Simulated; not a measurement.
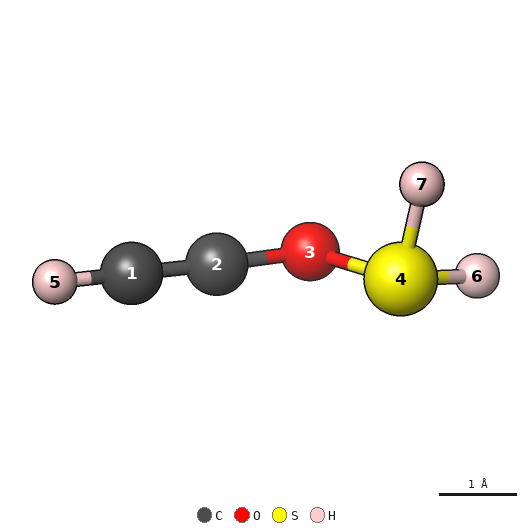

The species has charge +1 and is a spin singlet. The geometry was computed by an optimisation with PBE0-D4/def2-TZVP. No frequency run is at hand to confirm it as a minimum.

What are the angles C2–C1–H5, C1–C2–O3, C2–O3–S4, O3–S4–H6, O3–S4–H7, H6–S4–H7?

```json
{"angle": "C2–C1–H5", "degrees": "178.9"}
{"angle": "C1–C2–O3", "degrees": "177.7"}
{"angle": "C2–O3–S4", "degrees": "114.6"}
{"angle": "O3–S4–H6", "degrees": "95.6"}
{"angle": "O3–S4–H7", "degrees": "100.2"}
{"angle": "H6–S4–H7", "degrees": "93.4"}
```

Time and hardware: the PBE0-D4/def2-TZVP run behind this (7 atoms in its input) took 70 s (wall time) on 2 threads of virtual AMD Turin. The host was shared with other jobs. The program was a development build.
